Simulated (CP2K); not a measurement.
**CH8NSi2 (SMILES [CH2]N([SiH3])[SiH3]) at AM1**

What is the vertical doublet–quartet gap of CH8NSi2 at AM1? 

The calculation is run with CP2K 2026.2.

2 further runs of the same task are left out: 1 that didn't finish, 1 set aside as unsound or not needed.

## 1. The structure to begin with

The species is CH8NSi2 (12 atoms), meant as a doublet with charge 0. As SMILES, `[CH2]N([SiH3])[SiH3]`. The shape is that of a GFN2-xTB optimisation. This is one conformer, not always the lowest.

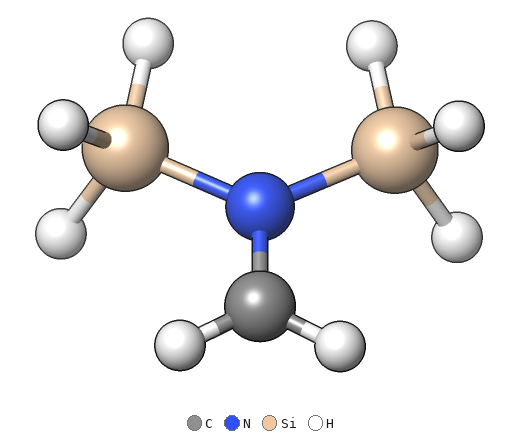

The structure, seen from a chosen angle (carbon grey, nitrogen blue, silicon light orange, hydrogen white).

## 2. Energy and gradient at AM1

mol.inp

```
&GLOBAL
    PROJECT mol
    RUN_TYPE ENERGY_FORCE
    PRINT_LEVEL MEDIUM
&END GLOBAL
&FORCE_EVAL
    METHOD QUICKSTEP
    &DFT
        MULTIPLICITY 2
        UNRESTRICTED_KOHN_SHAM T
        ! Quickstep
        &QS
            METHOD AM1
            EPS_DEFAULT 1.0E-10
            &SE
                &COULOMB
                    CUTOFF [angstrom] 50
                    RC_RANGE [angstrom] 0
                &END COULOMB
                &EXCHANGE
                    CUTOFF [angstrom] 50
                    RC_RANGE [angstrom] 0
                &END EXCHANGE
            &END SE
        &END QS
        &POISSON
            PERIODIC NONE
            POISSON_SOLVER ANALYTIC
        &END POISSON
        ! self-consistent field
        &SCF
            SCF_GUESS ATOMIC
            EPS_SCF 1.0E-06
            MAX_SCF 100
            ADDED_MOS 2
            &DIAGONALIZATION
                ALGORITHM STANDARD
            &END DIAGONALIZATION
            &MIXING
                METHOD DIRECT_P_MIXING
                ALPHA 0.4
            &END MIXING
        &END SCF
        &PRINT
            &MOMENTS
                PERIODIC F
                REFERENCE COM
                MAX_MOMENT 1
            &END MOMENTS
            &MO ON
                ENERGIES T
                OCCUPATION_NUMBERS T
                NDIGITS 6
                &EACH
                    QS_SCF 0
                &END EACH
                ADD_LAST NUMERIC
            &END MO
            &HIRSHFELD OFF
            &END HIRSHFELD
        &END PRINT
    &END DFT
    &SUBSYS
        ! box in angstrom
        &CELL
            ABC 12.3 12.2 13.2
            PERIODIC NONE
        &END CELL
        &COORD
            SCALED T
            C    0.50741585   0.62513648   0.51012159
            N    0.50123862   0.51345943   0.50201553
            Si   0.43504187   0.44403975   0.60035114
            Si   0.56114024   0.45442254   0.39478295
            H    0.54574919   0.67180779   0.45145644
            H    0.47104106   0.66562828   0.57359962
            H    0.49212561   0.46788811   0.69542538
            H    0.43887927   0.32819221   0.57413598
            H    0.32333618   0.48565861   0.60702841
            H    0.50778740   0.49970041   0.30457462
            H    0.54497195   0.33668893   0.40428977
            H    0.67666382   0.48457172   0.39330492
        &END COORD
    &END SUBSYS
    &PRINT
        &FORCES ON
        &END FORCES
    &END PRINT
&END FORCE_EVAL
```

The run is started by

```console
$ OMP_NUM_THREADS=1 cp2k.psmp mol.inp > mol.out
```

What it wrote:

```text
CP2K| version string:                                       CP2K version 2026.2
[...]
 GLOBAL| Method name                                                        CP2K
[...]
 GLOBAL| Run type                                                   ENERGY_FORCE
[...]
                             - Atoms:                                         12
[...]
                             - Spherical basis functions:                     24
[...]
 Number of electrons:                                                         13
[...]
     1 P_Mix/Diag. 0.40E+00    0.0     0.41011822       -16.5652130594 -1.66E+01
[...]
    21 DIIS/Diag.  0.13E-06    0.0     0.00000049       -22.5106634371 -1.87E-11
  *** SCF run converged in    21 steps ***
  Core-core repulsion energy [eV]:                           1519.59074191181207
  Core Hamiltonian energy [eV]:                              -914.49872505185465
  Two-electron integral energy [eV]:                        -2435.27664102448261
  Electronic energy [eV]:                                   -2132.13704556409584
  Total energy [eV]:                                         -612.54630365228365
  Atomic reference energy [eV]:                               612.18439238995063
  Heat of formation [kcal/mol]:                                -8.34587263717602
[...]
 SE_DIPOLE| Moment [Debye]          0.06753694       0.63169504       0.06709371
 SE_DIPOLE| Derivative [a.u.]       0.00000000       0.00000000       0.00000000
 ENERGY| Total FORCE_EVAL ( QS ) energy [hartree]            -22.510663437086691
 FORCES| Atomic forces [hartree/bohr]
 FORCES|   Atom     x               y               z               |f|
 FORCES|      1 -2.15490961E-03 -3.32796717E-02 -2.74278962E-03   3.34619647E-02
 FORCES|      2  7.78059476E-04  6.54957999E-03  7.37130572E-04   6.63669617E-03
 FORCES|      3  1.04176341E-02  1.53780791E-02 -1.59784270E-02   2.45014805E-02
 FORCES|      4 -8.86598840E-03  1.40086965E-02  1.80487347E-02   2.45072674E-02
 FORCES|      5  8.32603598E-03  1.01015006E-02 -1.29132069E-02   1.83878792E-02
 FORCES|      6 -7.24333122E-03  8.80644484E-03  1.43736525E-02   1.83472397E-02
 FORCES|      7 -2.78526028E-03 -3.39006281E-03  1.84290995E-03   4.75883576E-03
 FORCES|      8 -2.37266539E-03 -4.06643969E-03  3.48736971E-03   5.85894362E-03
 FORCES|      9 -6.50785355E-04 -3.65542146E-03  3.09606779E-03   4.83438345E-03
 FORCES|     10  2.50365886E-03 -3.39208312E-03 -2.33617927E-03   4.81998643E-03
 FORCES|     11  1.95428729E-03 -3.83263018E-03 -4.05841238E-03   5.91430503E-03
 FORCES|     12  9.32645883E-05 -3.22799205E-03 -3.55685001E-03   4.80414539E-03
 FORCES| Sum    -4.16333634E-16 -6.80011603E-16  2.49800181E-16
[...]
```

Run time: 1 s. Hardware: 1 thread of Intel Xeon 6975P-C (Granite Rapids), shared host; peak memory 0.18 GiB.

## 3. The quartet, same level

run.inp

```
&FORCE_EVAL
 METHOD Quickstep
 &DFT
  MULTIPLICITY 4
  UKS T
  &QS
   METHOD AM1
   EPS_DEFAULT 1.0E-10
   &SE
    &COULOMB
     CUTOFF [angstrom] 50
     RC_RANGE [angstrom] 0
    &END COULOMB
    &EXCHANGE
     CUTOFF [angstrom] 50
     RC_RANGE [angstrom] 0
    &END EXCHANGE
   &END SE
  &END QS
  &POISSON
   PERIODIC NONE
   POISSON_SOLVER ANALYTIC
  &END POISSON
  &SCF
   SCF_GUESS ATOMIC
   EPS_SCF 1.0E-06
   MAX_SCF 100
   ADDED_MOS 4
   &DIAGONALIZATION
    ALGORITHM STANDARD
   &END DIAGONALIZATION
   &MIXING
    METHOD DIRECT_P_MIXING
    ALPHA 0.4
   &END MIXING
  &END SCF
  &PRINT
   &MOMENTS
    PERIODIC F
    REFERENCE COM
    MAX_MOMENT 1
   &END MOMENTS
   &MO ON
    ENERGIES T
    OCCUPATION_NUMBERS T
    NDIGITS 6
    &EACH
     QS_SCF 0
    &END EACH
    ADD_LAST NUMERIC
   &END MO
   &HIRSHFELD OFF
   &END HIRSHFELD
  &END PRINT
 &END DFT
 &SUBSYS
  &CELL
   ABC 12.3 12.2 13.2
   PERIODIC NONE
  &END CELL
  &COORD
   SCALED T
   C    0.50741585   0.62513648   0.51012159
   N    0.50123862   0.51345943   0.50201553
   Si   0.43504187   0.44403975   0.60035114
   Si   0.56114024   0.45442254   0.39478295
   H    0.54574919   0.67180779   0.45145644
   H    0.47104106   0.66562828   0.57359962
   H    0.49212561   0.46788811   0.69542538
   H    0.43887927   0.32819221   0.57413598
   H    0.32333618   0.48565861   0.60702841
   H    0.50778740   0.49970041   0.30457462
   H    0.54497195   0.33668893   0.40428977
   H    0.67666382   0.48457172   0.39330492
  &END COORD
 &END SUBSYS
 &PRINT
  &FORCES ON
  &END FORCES
 &END PRINT
&END FORCE_EVAL

&GLOBAL
 PROJECT run
 RUN_TYPE ENERGY_FORCE
 PRINT_LEVEL MEDIUM
&END GLOBAL
```

The run is started by

```console
$ OMP_NUM_THREADS=1 cp2k.psmp -i run.inp -o run.out
```

What it wrote:

```text
CP2K| version string:                                       CP2K version 2026.2
[...]
 GLOBAL| Method name                                                        CP2K
[...]
 GLOBAL| Run type                                                   ENERGY_FORCE
[...]
                             - Atoms:                                         12
[...]
                             - Spherical basis functions:                     24
[...]
 Number of electrons:                                                         14
[...]
     1 P_Mix/Diag. 0.40E+00    0.0     0.42199850       -16.5652130594 -1.66E+01
[...]
    22 DIIS/Diag.  0.17E-06    0.0     0.00000062       -22.3701158135 -5.94E-12
  *** SCF run converged in    22 steps ***
  Core-core repulsion energy [eV]:                           1519.59074191181207
  Core Hamiltonian energy [eV]:                              -904.72880004068816
  Two-electron integral energy [eV]:                        -2447.16750037430529
  Electronic energy [eV]:                                   -2128.31255022784080
  Total energy [eV]:                                         -608.72180831602861
  Atomic reference energy [eV]:                               612.18439238995063
  Heat of formation [kcal/mol]:                                79.84909198507752
[...]
 SE_DIPOLE| Moment [Debye]         -0.02638406      -1.06547693      -0.06562811
 SE_DIPOLE| Derivative [a.u.]       0.00000000       0.00000000       0.00000000
 ENERGY| Total FORCE_EVAL ( QS ) energy [hartree]            -22.370115813474321
 FORCES| Atomic forces [hartree/bohr]
 FORCES|   Atom     x               y               z               |f|
 FORCES|      1  2.32343570E-03  5.67178539E-02  4.01819733E-03   5.69074618E-02
 FORCES|      2 -2.27234010E-03 -5.58302242E-02 -3.92227721E-03   5.60139422E-02
 FORCES|      3 -4.22128404E-03 -6.06506632E-03  5.68348923E-03   9.32235583E-03
 FORCES|      4  3.38113883E-03 -5.28104503E-03 -6.87520795E-03   9.30537590E-03
 FORCES|      5  8.76374357E-03  1.43466163E-02 -1.27800526E-02   2.11177258E-02
 FORCES|      6 -6.98146645E-03  1.30231749E-02  1.50354531E-02   2.10810059E-02
 FORCES|      7 -9.22575917E-04 -1.24131748E-03  3.11185754E-03   3.47500687E-03
 FORCES|      8 -2.83640101E-03 -6.37310067E-03  3.89419115E-03   7.98913685E-03
 FORCES|      9 -2.35361979E-03 -1.21395643E-03  2.44555575E-03   3.60471348E-03
 FORCES|     10  9.25269406E-04 -9.40654075E-04 -3.29848911E-03   3.55260243E-03
 FORCES|     11  2.17896884E-03 -6.08803911E-03 -4.81949847E-03   8.06471890E-03
 FORCES|     12  2.01513097E-03 -1.05424171E-03 -2.49321879E-03   3.37465825E-03
 FORCES| Sum    -1.38777878E-17 -9.29811783E-16  4.02455846E-16
[...]
```

It took 1.1 s on 1 thread of Intel Xeon 6975P-C (Granite Rapids), shared host; peak memory 0.18 GiB.

## 4. Results

At AM1:

| quantity | value |
| --- | --- |
| doublet: total energy | -22.51066 Eh |
| doublet: dipole moment | 0.64 D |
| doublet: HOMO energy (highest over α and β) | -7.90 eV |
| doublet: LUMO energy (lowest over α and β) | 1.06 eV |
| doublet: heat of formation at this unrelaxed shape | -8.3 kcal/mol |
| doublet: largest force on an atom | 1.721 eV/Å |
| quartet: total energy | -22.37012 Eh |
| quartet: dipole moment | 1.07 D |
| quartet: HOMO energy (highest over α and β) | -6.47 eV |
| quartet: LUMO energy (lowest over α and β) | -2.59 eV |
| quartet: heat of formation at this unrelaxed shape | 79.8 kcal/mol |
| quartet: largest force on an atom | 2.926 eV/Å |
| vertical energy of the quartet above the doublet | 3.824 eV |

At this shape the quartet lies 3.82 eV (369 kJ/mol) above the doublet. The largest force (doublet) is 1.72 eV/Å: the shape isn't a stationary point for this species at this level.
